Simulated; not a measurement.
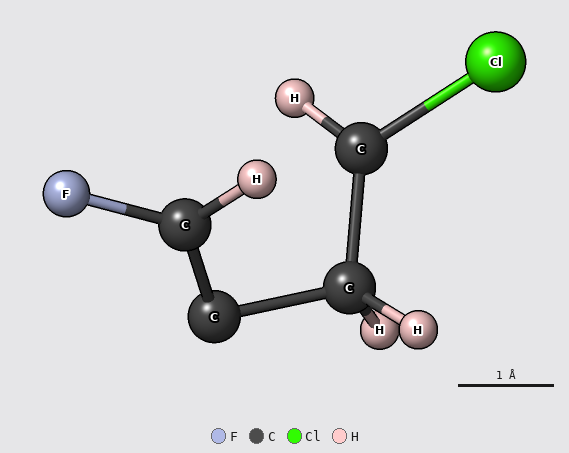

*The structure as given in the input (ball-and-stick view, seen at a tilt).*

Run report: C$_{4}$H$_{4}$ClF, molecular dynamics (part 1 of 3)

The run: molecular dynamics of C$_{4}$H$_{4}$ClF. Method and program: RKS PBE/cc-pVDZ.

It belongs to a series of runs on one base structure; here: dynamics from the highest image of the converged band.

### The input
```yaml
crystal:
  periodic: [false, false, false]
  atoms:
    - { symbol: F, position_ang: [1.667649, -1.619982, 1.558175] }
    - { symbol: C, position_ang: [1.004772, -0.970263, 0.577801] }
    - { symbol: C, position_ang: [-0.155216, -1.394781, -0.012439] }
    - { symbol: C, position_ang: [-0.641035, -0.171017, -0.720743] }
    - { symbol: C, position_ang: [-0.490543, 0.980677, 0.197115] }
    - { symbol: Cl, position_ang: [-0.14878, 2.593025, -0.306348] }
    - { symbol: H, position_ang: [-1.739281, -0.212526, -0.960963] }
    - { symbol: H, position_ang: [-0.174307, -0.033037, -1.720903] }
    - { symbol: H, position_ang: [-0.881169, 0.917874, 1.222522] }
    - { symbol: H, position_ang: [1.640911, -0.14117, 0.168682] }
basis:
  gaussian: { orbitals: cc-pVDZ }
hamiltonian:
  xc: pbe
md:
  timestep: 0.5
  n_steps: 200
  ensemble: nve
  temperature: 100.0
  initial_velocities: maxwell_boltzmann
  seed: 10811
```

Hardware: 2 threads of AMD EPYC (Zen 3), 16 GiB of memory available, shared host.

Launch command:
```bash
dft run input.yaml --threads 2 --pin off --max-ram 3072MiB --backend cpu --events-out ev --progress --plain --runs-dir out
```

### Output
```
Engine: dft, x86_64-unknown-linux-gnu
Functional definition: PBE
  parameter kappa = 0.804
  parameter beta = 0.06672455060314922
  exchange = pbe_x(kappa = kappa, mu = beta*pi^2/3)
  correlation = pbe_c(beta = beta)
1352 factors; their error is unknown
mean field evaluation 1: about -19419.7408 eV, gradient 7.0e1 eV
mean field evaluation 2: about -19304.1735 eV, gradient 1.8e2 eV
mean field evaluation 4: about -19416.8135 eV, gradient 6.7e1 eV
mean field evaluation 8: about -19434.4657 eV, gradient 2.3e0 eV
mean field evaluation 16: about -19434.4123 eV, gradient 1.1e-1 eV
mean field -19434.41234379 eV, -714.2014805165 hartree, gradient 2.8e-5 eV, S^2 0.000000; 1 other end points of the search recorded, 0 dependent functions left out
the calculation of the forces begins
reference -19434.41237305 eV, -714.2014815919 hartree; 27, 27 occupied and 81, 81 virtual orbitals, 1352 factors
md step     0: t =     0.00 fs  T =   100.0 K  F+E_penalty+E_count = -19434.41234379 eV  E_kin = 0.103408 eV  conserved = -19434.30893579 eV  (60 SCF iters)
these checks for a lower state are left out or cut short: starts, cluster_reference, orbital_swaps, neighbouring_geometries, increment
1352 factors; their error is unknown
mean field evaluation 32: about -19434.4774 eV, gradient 5.1e-1 eV
mean field -19434.41051296 eV, -714.2014132347 hartree, gradient 2.1e-5 eV, S^2 0.000000; 0 other end points of the search recorded, 0 dependent functions left out
the calculation of the forces begins
reference -19434.41054223 eV, -714.2014143103 hartree; 27, 27 occupied and 81, 81 virtual orbitals, 1352 factors
md step     1: t =     0.50 fs  T =    98.3 K  F+E_penalty+E_count = -19434.41051296 eV  E_kin = 0.101604 eV  conserved = -19434.30890912 eV  (37 SCF iters)
[... from here on the SCF iterations and repeated set-up lines of each step are left out, up to the last step ...]
md step     2: t =     1.00 fs  T =    93.4 K  F+E_penalty+E_count = -19434.40537680 eV  E_kin = 0.096538 eV  conserved = -19434.30883908 eV  (36 SCF iters)
md step     3: t =     1.50 fs  T =    86.3 K  F+E_penalty+E_count = -19434.39802769 eV  E_kin = 0.089281 eV  conserved = -19434.30874628 eV  (36 SCF iters)
md step     4: t =     2.00 fs  T =    78.6 K  F+E_penalty+E_count = -19434.38992139 eV  E_kin = 0.081266 eV  conserved = -19434.30865583 eV  (36 SCF iters)
md step     5: t =     2.50 fs  T =    71.5 K  F+E_penalty+E_count = -19434.38248414 eV  E_kin = 0.073894 eV  conserved = -19434.30859003 eV  (37 SCF iters)
md step     6: t =     3.00 fs  T =    65.9 K  F+E_penalty+E_count = -19434.37675674 eV  E_kin = 0.068193 eV  conserved = -19434.30856332 eV  (37 SCF iters)
md step     7: t =     3.50 fs  T =    62.5 K  F+E_penalty+E_count = -19434.37316358 eV  E_kin = 0.064584 eV  conserved = -19434.30857916 eV  (37 SCF iters)
md step     8: t =     4.00 fs  T =    60.8 K  F+E_penalty+E_count = -19434.37145869 eV  E_kin = 0.062829 eV  conserved = -19434.30862934 eV  (36 SCF iters)
md step     9: t =     4.50 fs  T =    60.1 K  F+E_penalty+E_count = -19434.37085491 eV  E_kin = 0.062158 eV  conserved = -19434.30869720 eV  (36 SCF iters)
md step    10: t =     5.00 fs  T =    59.5 K  F+E_penalty+E_count = -19434.37029143 eV  E_kin = 0.061531 eV  conserved = -19434.30876061 eV  (36 SCF iters)
md step    11: t =     5.50 fs  T =    58.0 K  F+E_penalty+E_count = -19434.36877420 eV  E_kin = 0.059974 eV  conserved = -19434.30880006 eV  (36 SCF iters)
md step    12: t =     6.00 fs  T =    55.0 K  F+E_penalty+E_count = -19434.36569508 eV  E_kin = 0.056894 eV  conserved = -19434.30880088 eV  (36 SCF iters)
md step    13: t =     6.50 fs  T =    50.6 K  F+E_penalty+E_count = -19434.36105824 eV  E_kin = 0.052299 eV  conserved = -19434.30875920 eV  (36 SCF iters)
md step    14: t =     7.00 fs  T =    45.3 K  F+E_penalty+E_count = -19434.35553749 eV  E_kin = 0.046853 eV  conserved = -19434.30868407 eV  (37 SCF iters)
md step    15: t =     7.50 fs  T =    40.4 K  F+E_penalty+E_count = -19434.35032654 eV  E_kin = 0.041729 eV  conserved = -19434.30859723 eV  (36 SCF iters)
md step    16: t =     8.00 fs  T =    37.0 K  F+E_penalty+E_count = -19434.34679343 eV  E_kin = 0.038266 eV  conserved = -19434.30852754 eV  (28 SCF iters)
md step    17: t =     8.50 fs  T =    36.3 K  F+E_penalty+E_count = -19434.34602894 eV  E_kin = 0.037528 eV  conserved = -19434.30850099 eV  (28 SCF iters)
md step    18: t =     9.00 fs  T =    38.6 K  F+E_penalty+E_count = -19434.34844519 eV  E_kin = 0.039915 eV  conserved = -19434.30852979 eV  (29 SCF iters)
md step    19: t =     9.50 fs  T =    43.5 K  F+E_penalty+E_count = -19434.35358869 eV  E_kin = 0.044982 eV  conserved = -19434.30860662 eV  (29 SCF iters)
md step    20: t =    10.00 fs  T =    49.8 K  F+E_penalty+E_count = -19434.36025344 eV  E_kin = 0.051546 eV  conserved = -19434.30870730 eV  (37 SCF iters)
md step    21: t =    10.50 fs  T =    56.1 K  F+E_penalty+E_count = -19434.36685291 eV  E_kin = 0.058051 eV  conserved = -19434.30880165 eV  (37 SCF iters)
md step    22: t =    11.00 fs  T =    61.0 K  F+E_penalty+E_count = -19434.37189743 eV  E_kin = 0.063035 eV  conserved = -19434.30886272 eV  (37 SCF iters)
md step    23: t =    11.50 fs  T =    63.4 K  F+E_penalty+E_count = -19434.37441014 eV  E_kin = 0.065533 eV  conserved = -19434.30887671 eV  (36 SCF iters)
md step    24: t =    12.00 fs  T =    63.2 K  F+E_penalty+E_count = -19434.37415191 eV  E_kin = 0.065308 eV  conserved = -19434.30884402 eV  (37 SCF iters)
md step    25: t =    12.50 fs  T =    60.8 K  F+E_penalty+E_count = -19434.37162118 eV  E_kin = 0.062844 eV  conserved = -19434.30877719 eV  (36 SCF iters)
md step    26: t =    13.00 fs  T =    57.2 K  F+E_penalty+E_count = -19434.36785931 eV  E_kin = 0.059163 eV  conserved = -19434.30869644 eV  (36 SCF iters)
md step    27: t =    13.50 fs  T =    53.7 K  F+E_penalty+E_count = -19434.36413171 eV  E_kin = 0.055507 eV  conserved = -19434.30862431 eV  (36 SCF iters)
md step    28: t =    14.00 fs  T =    51.2 K  F+E_penalty+E_count = -19434.36157104 eV  E_kin = 0.052991 eV  conserved = -19434.30858025 eV  (37 SCF iters)
md step    29: t =    14.50 fs  T =    50.6 K  F+E_penalty+E_count = -19434.36086942 eV  E_kin = 0.052293 eV  conserved = -19434.30857594 eV  (37 SCF iters)
md step    30: t =    15.00 fs  T =    51.7 K  F+E_penalty+E_count = -19434.36209488 eV  E_kin = 0.053483 eV  conserved = -19434.30861204 eV  (36 SCF iters)
md step    31: t =    15.50 fs  T =    54.2 K  F+E_penalty+E_count = -19434.36468131 eV  E_kin = 0.056003 eV  conserved = -19434.30867796 eV  (36 SCF iters)
md step    32: t =    16.00 fs  T =    56.9 K  F+E_penalty+E_count = -19434.36759798 eV  E_kin = 0.058844 eV  conserved = -19434.30875397 eV  (36 SCF iters)
md step    33: t =    16.50 fs  T =    58.8 K  F+E_penalty+E_count = -19434.36966098 eV  E_kin = 0.060844 eV  conserved = -19434.30881648 eV  (64 SCF iters)
md step    34: t =    17.00 fs  T =    59.1 K  F+E_penalty+E_count = -19434.36990692 eV  E_kin = 0.061063 eV  conserved = -19434.30884390 eV  (36 SCF iters)
md step    35: t =    17.50 fs  T =    57.2 K  F+E_penalty+E_count = -19434.36792911 eV  E_kin = 0.059105 eV  conserved = -19434.30882376 eV  (36 SCF iters)
md step    36: t =    18.00 fs  T =    53.5 K  F+E_penalty+E_count = -19434.36406843 eV  E_kin = 0.055311 eV  conserved = -19434.30875792 eV  (36 SCF iters)
md step    37: t =    18.50 fs  T =    49.0 K  F+E_penalty+E_count = -19434.35937567 eV  E_kin = 0.050711 eV  conserved = -19434.30866471 eV  (36 SCF iters)
md step    38: t =    19.00 fs  T =    45.2 K  F+E_penalty+E_count = -19434.35531945 eV  E_kin = 0.046745 eV  conserved = -19434.30857477 eV  (36 SCF iters)
md step    39: t =    19.50 fs  T =    43.3 K  F+E_penalty+E_count = -19434.35330796 eV  E_kin = 0.044788 eV  conserved = -19434.30851979 eV  (36 SCF iters)
md step    40: t =    20.00 fs  T =    44.2 K  F+E_penalty+E_count = -19434.35419388 eV  E_kin = 0.045673 eV  conserved = -19434.30852101 eV  (37 SCF iters)
md step    41: t =    20.50 fs  T =    47.8 K  F+E_penalty+E_count = -19434.35795842 eV  E_kin = 0.049381 eV  conserved = -19434.30857751 eV  (37 SCF iters)
md step    42: t =    21.00 fs  T =    53.2 K  F+E_penalty+E_count = -19434.36372022 eV  E_kin = 0.055052 eV  conserved = -19434.30866849 eV  (37 SCF iters)
md step    43: t =    21.50 fs  T =    59.3 K  F+E_penalty+E_count = -19434.37005324 eV  E_kin = 0.061290 eV  conserved = -19434.30876274 eV  (37 SCF iters)
md step    44: t =    22.00 fs  T =    64.4 K  F+E_penalty+E_count = -19434.37546892 eV  E_kin = 0.066637 eV  conserved = -19434.30883158 eV  (37 SCF iters)
md step    45: t =    22.50 fs  T =    67.7 K  F+E_penalty+E_count = -19434.37886617 eV  E_kin = 0.070008 eV  conserved = -19434.30885800 eV  (38 SCF iters)
md step    46: t =    23.00 fs  T =    68.6 K  F+E_penalty+E_count = -19434.37980430 eV  E_kin = 0.070964 eV  conserved = -19434.30883986 eV  (37 SCF iters)
md step    47: t =    23.50 fs  T =    67.5 K  F+E_penalty+E_count = -19434.37854858 eV  E_kin = 0.069762 eV  conserved = -19434.30878677 eV  (37 SCF iters)
md step    48: t =    24.00 fs  T =    65.0 K  F+E_penalty+E_count = -19434.37592226 eV  E_kin = 0.067206 eV  conserved = -19434.30871612 eV  (37 SCF iters)
md step    49: t =    24.50 fs  T =    62.3 K  F+E_penalty+E_count = -19434.37303357 eV  E_kin = 0.064386 eV  conserved = -19434.30864797 eV  (38 SCF iters)
md step    50: t =    25.00 fs  T =    60.3 K  F+E_penalty+E_count = -19434.37095644 eV  E_kin = 0.062356 eV  conserved = -19434.30860059 eV  (37 SCF iters)
md step    51: t =    25.50 fs  T =    59.8 K  F+E_penalty+E_count = -19434.37043786 eV  E_kin = 0.061851 eV  conserved = -19434.30858675 eV  (38 SCF iters)
md step    52: t =    26.00 fs  T =    61.0 K  F+E_penalty+E_count = -19434.37169540 eV  E_kin = 0.063085 eV  conserved = -19434.30861063 eV  (37 SCF iters)
md step    53: t =    26.50 fs  T =    63.5 K  F+E_penalty+E_count = -19434.37435388 eV  E_kin = 0.065688 eV  conserved = -19434.30866581 eV  (36 SCF iters)
md step    54: t =    27.00 fs  T =    66.5 K  F+E_penalty+E_count = -19434.37754546 eV  E_kin = 0.068808 eV  conserved = -19434.30873714 eV  (36 SCF iters)
md step    55: t =    27.50 fs  T =    69.0 K  F+E_penalty+E_count = -19434.38015309 eV  E_kin = 0.071350 eV  conserved = -19434.30880319 eV  (36 SCF iters)
md step    56: t =    28.00 fs  T =    69.9 K  F+E_penalty+E_count = -19434.38114431 eV  E_kin = 0.072301 eV  conserved = -19434.30884281 eV  (37 SCF iters)
md step    57: t =    28.50 fs  T =    68.7 K  F+E_penalty+E_count = -19434.37990232 eV  E_kin = 0.071061 eV  conserved = -19434.30884166 eV  (36 SCF iters)
md step    58: t =    29.00 fs  T =    65.4 K  F+E_penalty+E_count = -19434.37645123 eV  E_kin = 0.067654 eV  conserved = -19434.30879701 eV  (37 SCF iters)
md step    59: t =    29.50 fs  T =    60.7 K  F+E_penalty+E_count = -19434.37148969 eV  E_kin = 0.062768 eV  conserved = -19434.30872178 eV  (36 SCF iters)
md step    60: t =    30.00 fs  T =    55.7 K  F+E_penalty+E_count = -19434.36619100 eV  E_kin = 0.057551 eV  conserved = -19434.30864038 eV  (37 SCF iters)
md step    61: t =    30.50 fs  T =    51.5 K  F+E_penalty+E_count = -19434.36182168 eV  E_kin = 0.053241 eV  conserved = -19434.30858073 eV  (37 SCF iters)
md step    62: t =    31.00 fs  T =    49.1 K  F+E_penalty+E_count = -19434.35931033 eV  E_kin = 0.050748 eV  conserved = -19434.30856267 eV  (38 SCF iters)
md step    63: t =    31.50 fs  T =    48.7 K  F+E_penalty+E_count = -19434.35894128 eV  E_kin = 0.050352 eV  conserved = -19434.30858970 eV  (37 SCF iters)
md step    64: t =    32.00 fs  T =    49.9 K  F+E_penalty+E_count = -19434.36029772 eV  E_kin = 0.051649 eV  conserved = -19434.30864835 eV  (37 SCF iters)
md step    65: t =    32.50 fs  T =    52.0 K  F+E_penalty+E_count = -19434.36246322 eV  E_kin = 0.053747 eV  conserved = -19434.30871585 eV  (38 SCF iters)
md step    66: t =    33.00 fs  T =    53.8 K  F+E_penalty+E_count = -19434.36437280 eV  E_kin = 0.055603 eV  conserved = -19434.30876984 eV  (37 SCF iters)
md step    67: t =    33.50 fs  T =    54.5 K  F+E_penalty+E_count = -19434.36516198 eV  E_kin = 0.056366 eV  conserved = -19434.30879608 eV  (37 SCF iters)
md step    68: t =    34.00 fs  T =    53.8 K  F+E_penalty+E_count = -19434.36439629 eV  E_kin = 0.055606 eV  conserved = -19434.30879069 eV  (61 SCF iters)
md step    69: t =    34.50 fs  T =    51.6 K  F+E_penalty+E_count = -19434.36214141 eV  E_kin = 0.053383 eV  conserved = -19434.30875840 eV  (36 SCF iters)
md step    70: t =    35.00 fs  T =    48.5 K  F+E_penalty+E_count = -19434.35889599 eV  E_kin = 0.050187 eV  conserved = -19434.30870892 eV  (37 SCF iters)
md step    71: t =    35.50 fs  T =    45.2 K  F+E_penalty+E_count = -19434.35543642 eV  E_kin = 0.046782 eV  conserved = -19434.30865486 eV  (37 SCF iters)
md step    72: t =    36.00 fs  T =    42.6 K  F+E_penalty+E_count = -19434.35261587 eV  E_kin = 0.044007 eV  conserved = -19434.30860926 eV  (36 SCF iters)
md step    73: t =    36.50 fs  T =    41.2 K  F+E_penalty+E_count = -19434.35115378 eV  E_kin = 0.042570 eV  conserved = -19434.30858389 eV  (37 SCF iters)
md step    74: t =    37.00 fs  T =    41.4 K  F+E_penalty+E_count = -19434.35144796 eV  E_kin = 0.042861 eV  conserved = -19434.30858656 eV  (36 SCF iters)
md step    75: t =    37.50 fs  T =    43.4 K  F+E_penalty+E_count = -19434.35345070 eV  E_kin = 0.044831 eV  conserved = -19434.30861935 eV  (36 SCF iters)
md step    76: t =    38.00 fs  T =    46.4 K  F+E_penalty+E_count = -19434.35664669 eV  E_kin = 0.047971 eV  conserved = -19434.30867527 eV  (37 SCF iters)
md step    77: t =    38.50 fs  T =    49.7 K  F+E_penalty+E_count = -19434.36016493 eV  E_kin = 0.051425 eV  conserved = -19434.30873955 eV  (37 SCF iters)
md step    78: t =    39.00 fs  T =    52.4 K  F+E_penalty+E_count = -19434.36301321 eV  E_kin = 0.054221 eV  conserved = -19434.30879265 eV  (36 SCF iters)
md step    79: t =    39.50 fs  T =    53.7 K  F+E_penalty+E_count = -19434.36438306 eV  E_kin = 0.055567 eV  conserved = -19434.30881636 eV  (36 SCF iters)
md step    80: t =    40.00 fs  T =    53.3 K  F+E_penalty+E_count = -19434.36392973 eV  E_kin = 0.055129 eV  conserved = -19434.30880083 eV  (37 SCF iters)
md step    81: t =    40.50 fs  T =    51.4 K  F+E_penalty+E_count = -19434.36191809 eV  E_kin = 0.053168 eV  conserved = -19434.30875005 eV  (37 SCF iters)
md step    82: t =    41.00 fs  T =    48.8 K  F+E_penalty+E_count = -19434.35915402 eV  E_kin = 0.050472 eV  conserved = -19434.30868225 eV  (37 SCF iters)
md step    83: t =    41.50 fs  T =    46.5 K  F+E_penalty+E_count = -19434.35669980 eV  E_kin = 0.048076 eV  conserved = -19434.30862345 eV  (37 SCF iters)
md step    84: t =    42.00 fs  T =    45.3 K  F+E_penalty+E_count = -19434.35547326 eV  E_kin = 0.046877 eV  conserved = -19434.30859628 eV  (36 SCF iters)
md step    85: t =    42.50 fs  T =    45.7 K  F+E_penalty+E_count = -19434.35590026 eV  E_kin = 0.047290 eV  conserved = -19434.30860987 eV  (36 SCF iters)
md step    86: t =    43.00 fs  T =    47.5 K  F+E_penalty+E_count = -19434.35777413 eV  E_kin = 0.049118 eV  conserved = -19434.30865626 eV  (36 SCF iters)
md step    87: t =    43.50 fs  T =    50.0 K  F+E_penalty+E_count = -19434.36037370 eV  E_kin = 0.051658 eV  conserved = -19434.30871579 eV  (36 SCF iters)
md step    88: t =    44.00 fs  T =    52.2 K  F+E_penalty+E_count = -19434.36276349 eV  E_kin = 0.053997 eV  conserved = -19434.30876685 eV  (36 SCF iters)
md step    89: t =    44.50 fs  T =    53.5 K  F+E_penalty+E_count = -19434.36412928 eV  E_kin = 0.055335 eV  conserved = -19434.30879438 eV  (36 SCF iters)
```

Run time: the PBE/cc-pVDZ dynamics run behind this (10 atoms in its input) took 4.8 min of wall time on 2 threads of AMD EPYC 7R13 (Zen 3). The machine was shared with other jobs. The program was a development build.
